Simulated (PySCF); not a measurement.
**tetrahydrothiopyran-4-one: NMR shifts, electronic excitations and K edges in gas and solvents**

Aim: compute the NMR shifts, electronic excitations and K edges of tetrahydrothiopyran-4-one (`O=C1CCSCC1`), and see what a dielectric continuum does where one was used.

The runs use PySCF 2.14.0, with density-fitted response routines of our own; the level of theory stands in each step. All values are computed, except where a source is named. Atoms are numbered from 0 throughout.

## 1. The starting structure

15 atoms, charge 0, multiplicity 1; geometry from: GFN2-xTB. The atoms were then displaced at random by about 0.01 Å, so the start is not that level's minimum.

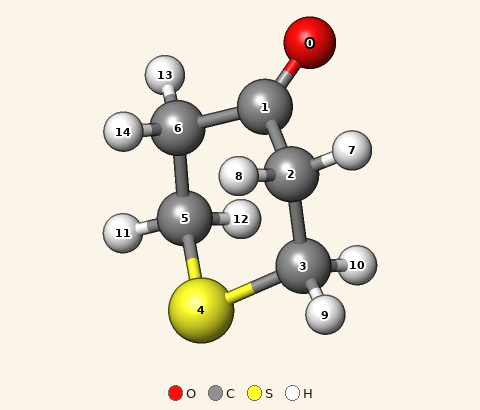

As it starts; oxygen red, carbon grey, sulfur yellow, hydrogen white, atoms numbered.

## 2. Geometry optimisation at PBE0-D3(BJ)/def2-SVP

What the job is given:

```
{"job": {"xc": "PBE0", "basis": "def2-SVP", "d3": "d3bj", "grid": 1, "shake": 0.01, "kind": "geom"}, "charge": 0, "multiplicity": 1}
O      0.276620     1.526880     1.789220
C      0.109190     1.023550     0.708550
C     -1.265280     0.693130     0.126420
C     -1.364340    -0.809150    -0.064190
S     -0.194970    -1.448910    -1.275370
C      1.289670    -0.892090    -0.374500
C      1.292940     0.613170    -0.158310
H     -2.001860     1.061180     0.813200
H     -1.361500     1.201020    -0.809480
H     -2.383530    -1.054860    -0.451600
H     -1.262590    -1.347910     0.888850
H      2.148960    -1.194790    -0.977860
H      1.305460    -1.416210     0.571450
H      2.196010     0.924930     0.333020
H      1.199880     1.102680    -1.126650
```

Run with:

```
> OMP_NUM_THREADS=1 python probes_run.py task.json out
```

This one command runs all jobs of the session in turn.

Output:

```text
step   0  E = -668.00149521  max force = 0.028989
step   1  E = -668.00559792  max force = 0.006391
step   2  E = -668.00580337  max force = 0.001249
step   3  E = -668.00582375  max force = 0.000629
step   4  E = -668.00583278  max force = 0.000739
step   5  E = -668.00583201  max force = 0.000805
step   6  E = -668.00583740  max force = 0.000560
step   7  E = -668.00584039  max force = 0.000269
optimisation converged
```

Run time: 87 s. Hardware: 1 thread of Intel Xeon Platinum 8259CL at 2.50GHz, shared host; peak memory 0.64 GiB.

Step by step:

| step | energy from step 0 (eV) | largest force component (eV/Å) |
| --- | --- | --- |
| 0 | 0.0000 | 1.4907 |
| 1 | -0.1116 | 0.3286 |
| 2 | -0.1172 | 0.0642 |
| 3 | -0.1178 | 0.0323 |
| 4 | -0.1180 | 0.0380 |
| 5 | -0.1180 | 0.0414 |
| 6 | -0.1182 | 0.0288 |
| 7 | -0.1182 | 0.0138 |

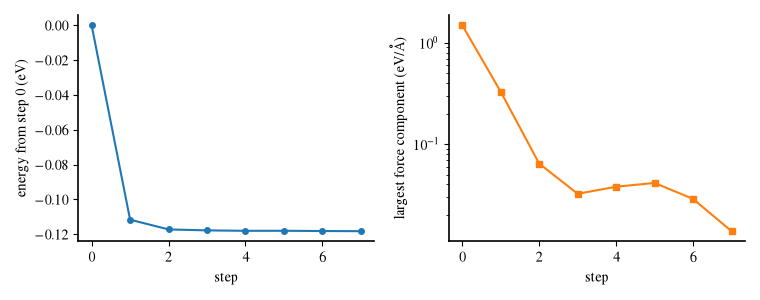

Energy and largest force along the relaxation.

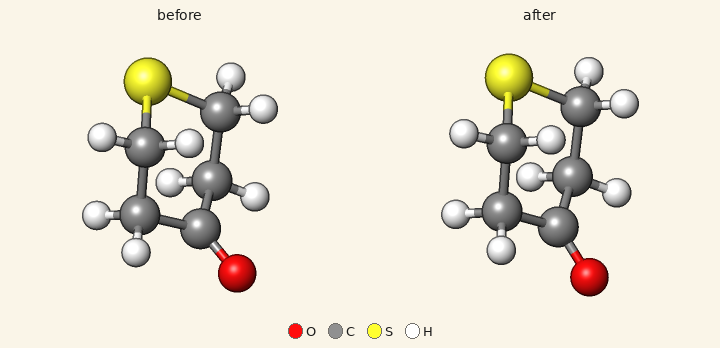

The geometry before (left) and after (right).

Distances of close pairs at the start and the end, largest changes first:

| bond | before (Å) | after (Å) | change (Å) |
| --- | --- | --- | --- |
| C2–H8 | 1.069 | 1.104 | +0.035 |
| C2–H7 | 1.072 | 1.101 | +0.028 |
| C6–H13 | 1.074 | 1.101 | +0.026 |
| C5–H12 | 1.082 | 1.103 | +0.021 |
| C3–H9 | 1.118 | 1.100 | -0.018 |
| C6–H14 | 1.089 | 1.104 | +0.015 |
| C1–C2 | 1.529 | 1.516 | -0.012 |
| S4–C5 | 1.824 | 1.812 | -0.011 |

The final coordinates are the input of the step that follows.

| at the end point | value |
| --- | --- |
| point group (found at 0.08 Å tolerance) | Cs |
| rotational constants (GHz, main isotopes) | 3.976, 1.817, 1.356 |
| dipole moment (D) | 1.35 |

## 3. Shielding tensors: PBE0/pcSseg-1 in benzene

What the job is given:

```
{"job": {"kind": "nmr", "xc": "PBE0", "basis": "pcSseg-1", "solvent": "benzene", "pop": true}, "charge": 0, "multiplicity": 1}
O      0.295890     1.928919     1.706946
C      0.182144     1.218127     0.738264
C     -1.177171     0.802375     0.210223
C     -1.310476    -0.703609    -0.003678
S     -0.081293    -1.356153    -1.163630
C      1.382835    -0.794048    -0.255420
C      1.390858     0.715359    -0.027319
H     -1.933031     1.170609     0.920469
H     -1.330482     1.313230    -0.756602
H     -2.295311    -0.950935    -0.426264
H     -1.224533    -1.241396     0.955590
H      2.252911    -1.101250    -0.854057
H      1.441843    -1.333378     0.704944
H      2.285956     1.027262     0.532036
H      1.399930     1.222432    -1.007927
```

Method: GIAO PBE0/pcSseg-1 NMR shielding, non-relativistic, IEF-PCM benzene.

Output:

```text
coarse grid: 13104 points
cycle   1  E = -668.0996504468  dE =  9.407e-01  |g| = 7.529e-01  |ddm| = 3.527e+00
cycle   2  E = -667.8003390772  dE =  2.993e-01  |g| = 1.471e+00  |ddm| = 2.082e+00
cycle   3  E = -668.2089117143  dE = -4.086e-01  |g| = 1.296e-01  |ddm| = 1.559e+00
cycle   4  E = -668.2124573099  dE = -3.546e-03  |g| = 5.370e-02  |ddm| = 1.461e-01
cycle   5  E = -668.2131174926  dE = -6.602e-04  |g| = 1.183e-02  |ddm| = 5.411e-02
cycle   6  E = -668.2131487284  dE = -3.124e-05  |g| = 3.844e-03  |ddm| = 1.583e-02
cycle   7  E = -668.2131516575  dE = -2.929e-06  |g| = 9.155e-04  |ddm| = 3.678e-03
final grid: 121976 points
cycle   8  E = -668.2685761656  dE = -1.558e-05  |g| = 1.302e-02  |ddm| = 2.565e-02
cycle   9  E = -668.2684931055  dE =  8.306e-05  |g| = 2.437e-02  |ddm| = 2.788e-02
cycle  10  E = -668.2686103556  dE = -1.173e-04  |g| = 2.154e-03  |ddm| = 1.894e-02
cycle  11  E = -668.2686112811  dE = -9.254e-07  |g| = 2.388e-04  |ddm| = 1.855e-03
cycle  12  E = -668.2686112945  dE = -1.346e-08  |g| = 7.790e-05  |ddm| = 3.385e-04
cycle  13  E = -668.2686112958  dE = -1.328e-09  |g| = 2.144e-05  |ddm| = 8.064e-05
cycle  14  E = -668.2686112960  dE = -1.226e-10  |g| = 3.154e-06  |ddm| = 2.737e-05
converged SCF energy = -668.2686112960

GIAO shielding tensors (ppm)
atom      isotropic    diamagn.    paramagn.     s11        s22        s33       span
  0 O     -335.822     397.907    -733.729   -900.519   -403.462    296.515   1197.034
  1 C      -28.884     247.923    -276.807   -110.933    -85.342    109.622    220.555
  2 C      137.656     250.286    -112.630    128.906    132.069    151.993     23.087
  3 C      148.792     248.798    -100.006    130.095    147.000    169.282     39.187
  4 S      522.626    1055.338    -532.712    399.486    523.338    645.054    245.567
  5 C      148.751     248.870    -100.119    130.015    146.986    169.253     39.237
  6 C      137.710     250.324    -112.614    128.845    132.051    152.233     23.387
  7 H       28.874      29.537      -0.664     24.853     27.264     34.504      9.652
  8 H       28.822      29.107      -0.285     26.117     27.204     33.144      7.027
  9 H       28.530      28.805      -0.275     22.797     26.554     36.238     13.440
 10 H       28.402      29.673      -1.271     22.795     27.571     34.840     12.044
 11 H       28.528      28.690      -0.162     22.803     26.550     36.230     13.427
 12 H       28.396      29.597      -1.201     22.775     27.573     34.839     12.064
 13 H       28.875      29.348      -0.473     24.852     27.270     34.503      9.651
 14 H       28.825      29.009      -0.184     26.126     27.194     33.154      7.028
```

Run time: 31 s. Hardware: 1 thread of Intel Xeon Platinum 8259CL at 2.50GHz, shared host; peak memory 0.91 GiB.

Shifts follow as δ = σ(reference) − σ, with reference shieldings (ppm) from runs at the same level and on the same kind of geometry: ¹H TMS 31.25, ¹³C TMS 184.9, ¹⁷O H2O 338.8, ³³S CS2 496. The references are single molecules in the same continuum, so shifts against H2O, NH3, PH3, H3PO4 or CFCl3 are not on the usual liquid scales and can be off by tens of ppm. Atoms listed in one row are averaged.

| atoms | environment | σ (ppm) | δ (ppm) |
| --- | --- | --- | --- |
| C1 | ketone carbonyl carbon | -28.9 | 213.8 |
| C2, C6 | sp3 CH2 α to a carbonyl | 137.7 | 47.2 |
| C3, C5 | sp3 CH2 bonded to S | 148.8 | 36.1 |
| H9, H10, H11, H12 | hydrogen on an sp3 CH2 bonded to S | 28.46 | 2.79 |
| H7, H8, H13, H14 | hydrogen on an sp3 CH2 α to a carbonyl | 28.85 | 2.41 |
| O0 | ketone oxygen | -335.8 | 674.6 |
| S4 | sulfide sulfur | 523 | -27 |

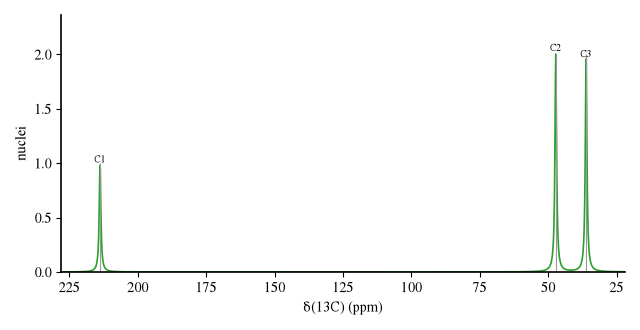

¹³C lines at the computed shifts, without couplings. Lines are broadened to a width of 0.71 ppm (Lorentzian).

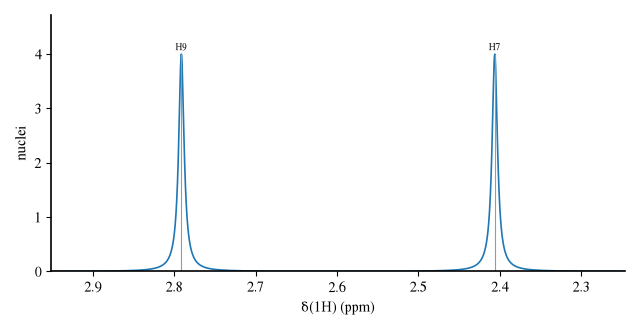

¹H lines at the computed shifts, without couplings. Lines are broadened to a width of 0.01 ppm (Lorentzian).

Charges from the same density, by scheme (e):

| atoms | Mulliken | IAO | Hirshfeld | ESP fit |
| --- | --- | --- | --- | --- |
| O0 | -0.37 | -0.43 | -0.26 | -0.54 |
| C1 | 0.20 | 0.40 | 0.17 | 0.56 |
| C2, C6 | -0.21 | -0.32 | -0.08 | -0.08 |
| C3, C5 | -0.34 | -0.34 | -0.07 | -0.11 |
| S4 | -0.03 | 0.06 | -0.02 | -0.28 |

IAO charges:

O0 -0.43; C1 0.40; C2 -0.32; C3 -0.34; S4 0.06; C5 -0.34; C6 -0.32; H7 0.16; H8 0.16; H9 0.17; H10 0.15; H11 0.17; H12 0.15; H13 0.16; H14 0.16

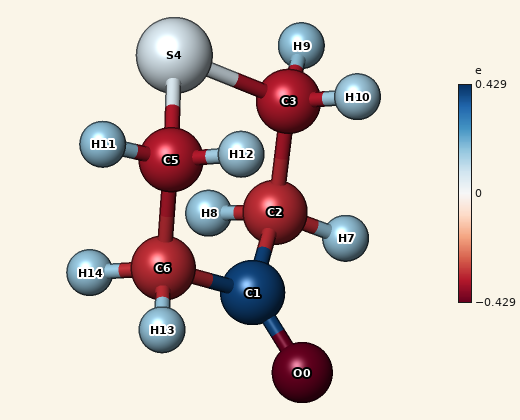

IAO charges, as colours on the atoms.

Mayer bond orders: O0–C1 2.02, C1–C2 0.98, C2–C3 1.00, C3–S4 0.99, S4–C5 0.99, C5–C6 1.00, C6–C1 0.98.

Ring of atoms C1, C2, C3, S4, C5, C6: NICS(0) -0.9, NICS(1) -1.7, NICS(1)zz 2.6 ppm (means of both faces).

## 4. NMR shieldings: PBE0/pcSseg-1 in methanol

Same as in step 3 but for these lines:

```diff
@@ -1,2 +1,2 @@
-{"job": {"kind": "nmr", "xc": "PBE0", "basis": "pcSseg-1", "solvent": "benzene", "pop": true}, "charge": 0, "multiplicity": 1}
+{"job": {"kind": "nmr", "xc": "PBE0", "basis": "pcSseg-1", "solvent": "methanol", "pop": false}, "charge": 0, "multiplicity": 1}
 O      0.295890     1.928919     1.706946
```

Method: GIAO PBE0/pcSseg-1 NMR shielding, non-relativistic, IEF-PCM methanol.

Output:

```text
coarse grid: 13104 points
cycle   1  E = -668.1112650546  dE =  9.293e-01  |g| = 7.417e-01  |ddm| = 3.526e+00
cycle   2  E = -667.8577717737  dE =  2.535e-01  |g| = 1.387e+00  |ddm| = 1.825e+00
cycle   3  E = -668.2153278582  dE = -3.576e-01  |g| = 1.207e-01  |ddm| = 1.337e+00
cycle   4  E = -668.2184176979  dE = -3.090e-03  |g| = 4.827e-02  |ddm| = 1.315e-01
cycle   5  E = -668.2189563377  dE = -5.386e-04  |g| = 1.032e-02  |ddm| = 4.661e-02
cycle   6  E = -668.2189797127  dE = -2.337e-05  |g| = 3.320e-03  |ddm| = 1.278e-02
cycle   7  E = -668.2189818909  dE = -2.178e-06  |g| = 7.705e-04  |ddm| = 3.055e-03
final grid: 121976 points
cycle   8  E = -668.2743827320  dE = -1.736e-05  |g| = 1.262e-02  |ddm| = 2.557e-02
cycle   9  E = -668.2743133989  dE =  6.933e-05  |g| = 2.270e-02  |ddm| = 2.593e-02
cycle  10  E = -668.2744152275  dE = -1.018e-04  |g| = 2.029e-03  |ddm| = 1.704e-02
cycle  11  E = -668.2744160439  dE = -8.164e-07  |g| = 2.069e-04  |ddm| = 1.671e-03
cycle  12  E = -668.2744160534  dE = -9.560e-09  |g| = 7.833e-05  |ddm| = 2.861e-04
cycle  13  E = -668.2744160548  dE = -1.400e-09  |g| = 1.881e-05  |ddm| = 7.985e-05
cycle  14  E = -668.2744160549  dE = -9.300e-11  |g| = 2.912e-06  |ddm| = 2.266e-05
converged SCF energy = -668.2744160549

GIAO shielding tensors (ppm)
atom      isotropic    diamagn.    paramagn.     s11        s22        s33       span
  0 O     -306.671     399.161    -705.833   -840.964   -376.525    297.474   1138.438
  1 C      -33.105     248.323    -281.427   -109.985    -99.495    110.167    220.152
  2 C      137.352     250.166    -112.814    128.068    131.256    152.732     24.664
  3 C      148.995     248.834     -99.839    129.428    147.458    170.098     40.671
  4 S      530.935    1055.649    -524.714    409.809    527.645    655.350    245.541
  5 C      148.952     248.900     -99.948    129.344    147.448    170.065     40.721
  6 C      137.405     250.198    -112.793    128.015    131.228    152.972     24.956
  7 H       28.865      29.449      -0.584     24.809     27.328     34.459      9.650
  8 H       28.670      28.926      -0.256     25.898     27.075     33.036      7.139
  9 H       28.403      28.640      -0.237     22.600     26.391     36.217     13.617
 10 H       28.271      29.537      -1.266     22.638     27.423     34.751     12.113
 11 H       28.401      28.520      -0.119     22.606     26.387     36.210     13.603
 12 H       28.264      29.458      -1.193     22.618     27.425     34.750     12.133
 13 H       28.867      29.253      -0.387     24.808     27.335     34.457      9.649
 14 H       28.672      28.824      -0.152     25.905     27.064     33.046      7.141
```

It took 28 s on 1 thread of Intel Xeon Platinum 8259CL at 2.50GHz, shared host; peak memory 0.91 GiB.

Key values: δ C1 218.6, C2 48.1, C3 36.5, O0 649.6, H9 2.91, H7 2.47 ppm (means over like atoms).

## 5. Ultraviolet spectrum: PBE0/def2-SVPD

Same as in step 4 but for these lines:

```diff
@@ -1,2 +1,2 @@
-{"job": {"kind": "nmr", "xc": "PBE0", "basis": "pcSseg-1", "solvent": "methanol", "pop": false}, "charge": 0, "multiplicity": 1}
+{"job": {"kind": "uv", "xc": "PBE0", "basis": "def2-SVPD", "dynamic": true, "nstates": 6, "ntriplets": 0}, "charge": 0, "multiplicity": 1}
 O      0.295890     1.928919     1.706946
```

Method: TDDFT PBE0/def2-SVPD, vertical, gas phase, core orbitals frozen in the response.

Output:

```text
coarse grid: 13104 points
cycle   1  E = -667.8187083443  dE =  8.905e-01  |g| = 7.332e-01  |ddm| = 5.272e+00
cycle   2  E = -667.4613529939  dE =  3.574e-01  |g| = 1.538e+00  |ddm| = 3.097e+00
cycle   3  E = -667.9299187412  dE = -4.686e-01  |g| = 1.288e-01  |ddm| = 2.439e+00
cycle   4  E = -667.9334377103  dE = -3.519e-03  |g| = 5.709e-02  |ddm| = 2.584e-01
cycle   5  E = -667.9342058977  dE = -7.682e-04  |g| = 1.266e-02  |ddm| = 1.117e-01
cycle   6  E = -667.9342464616  dE = -4.056e-05  |g| = 3.886e-03  |ddm| = 3.219e-02
cycle   7  E = -667.9342498958  dE = -3.434e-06  |g| = 9.972e-04  |ddm| = 7.307e-03
final grid: 121976 points
cycle   8  E = -668.0158925618  dE = -1.995e-05  |g| = 1.253e-02  |ddm| = 1.266e-01
cycle   9  E = -668.0158056086  dE =  8.695e-05  |g| = 2.409e-02  |ddm| = 4.270e-02
cycle  10  E = -668.0159254517  dE = -1.198e-04  |g| = 2.279e-03  |ddm| = 2.935e-02
cycle  11  E = -668.0159265622  dE = -1.110e-06  |g| = 3.119e-04  |ddm| = 3.232e-03
cycle  12  E = -668.0159265883  dE = -2.612e-08  |g| = 8.005e-05  |ddm| = 1.017e-03
cycle  13  E = -668.0159265898  dE = -1.498e-09  |g| = 2.556e-05  |ddm| = 2.230e-04
cycle  14  E = -668.0159265900  dE = -1.819e-10  |g| = 4.111e-06  |ddm| = 5.996e-05
converged SCF energy = -668.0159265900

Static polarisability (au): isotropic 79.781, principal 65.301 83.371 90.672

Singlet excitations
state   eV       nm        f      main configurations
  1   4.2906    289.0   0.00013   H-1->L 0.96
  2   4.8295    256.7   0.00620   H->L 1.00
  3   5.5236    224.5   0.00049   H->L+1 0.94
  4   6.3779    194.4   0.05257   H->L+2 0.88, H->L+4 0.11
  5   6.5801    188.4   0.02998   H->L+3 0.87, H->L+4 0.10
  6   6.7912    182.6   0.00163   H-1->L+1 0.56, H->L+4 0.32
```

Run time: 51 s. Hardware: 1 thread of Intel Xeon Platinum 8259CL at 2.50GHz, shared host; peak memory 0.91 GiB.

The orbitals next to the gap, with their largest atomic shares:

| orbital | eV | atoms |
| --- | --- | --- |
| HOMO−3 | -9.86 | S4 18 %, C3 13 %, C5 13 % |
| HOMO−2 | -9.08 | S4 52 %, C5 12 %, C3 12 % |
| HOMO−1 | -7.37 | O0 58 %, C1 12 %, C2 10 % |
| HOMO | -6.77 | S4 70 %, C3 9 %, C5 9 % |
| LUMO | -0.83 | C1 35 %, O0 31 %, C6 6 % |
| LUMO+1 | 0.34 | S4 61 %, C5 8 %, C3 8 % |
| LUMO+2 | 0.73 | S4 22 %, C5 8 %, C3 8 % |

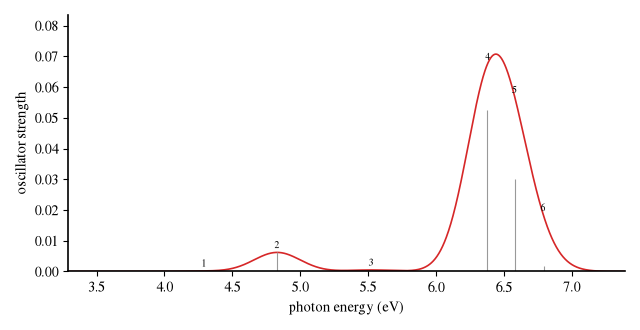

Absorption spectrum from the 6 singlet states computed; above the last one it falls off for lack of states. Lines are broadened to a width of 0.40 eV (Gaussian).

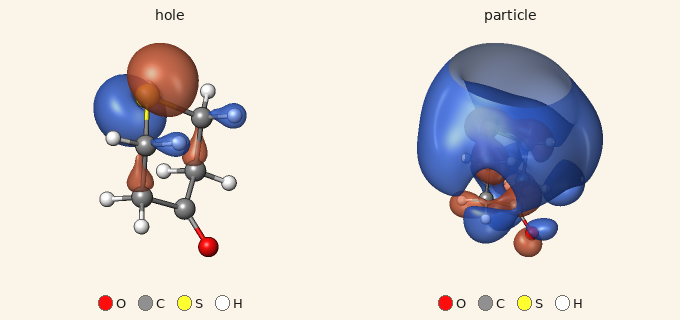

Leading natural transition orbitals of singlet state 4: the electron leaves the hole (left) for the particle orbital (right).

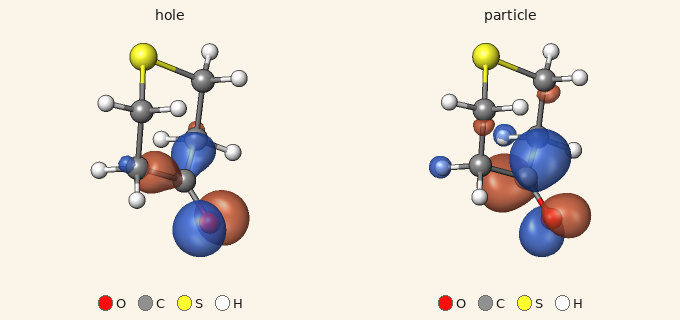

Leading natural transition orbitals of singlet state 1: the electron leaves the hole (left) for the particle orbital (right).

Further results of this job:

| property | computed |
| --- | --- |
| dipole moment (D) | 1.50 |
| polarisability (Å³) | 11.82 |
| HOMO–LUMO gap (eV) | 5.94 |
| −ε(HOMO) (eV) | 6.77 |
| C6 with itself (au) | 2670 |

The fields below are evaluated on a grid from the run's orbitals.

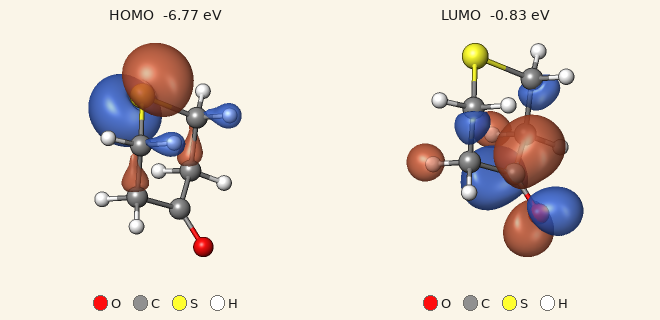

PBE0/def2-SVPD orbitals near the gap, drawn at the value that encloses 70 % of each; the two colours are the two signs.

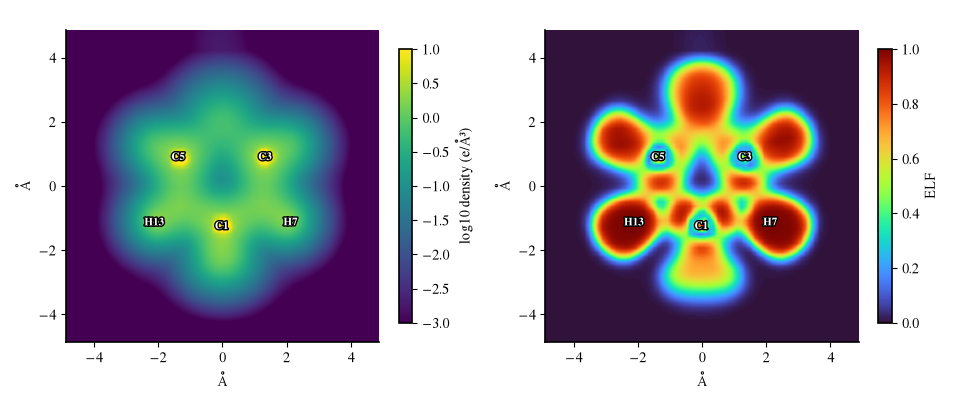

Density (left) and ELF (right) in a plane through or near 5 of the atoms.

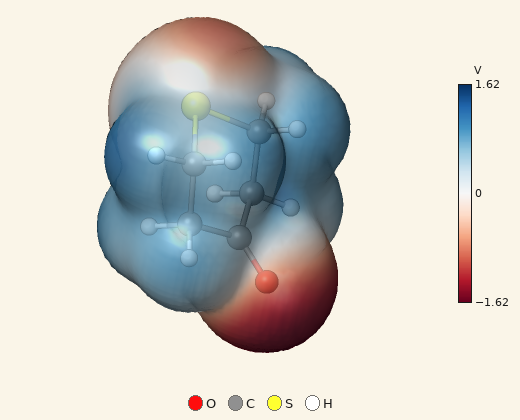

The potential that a unit positive charge feels on the 0.002 e/bohr³ surface, from -1.62 V near O0 to 1.11 V near H11.

(Part 1 of 2 ends here.)
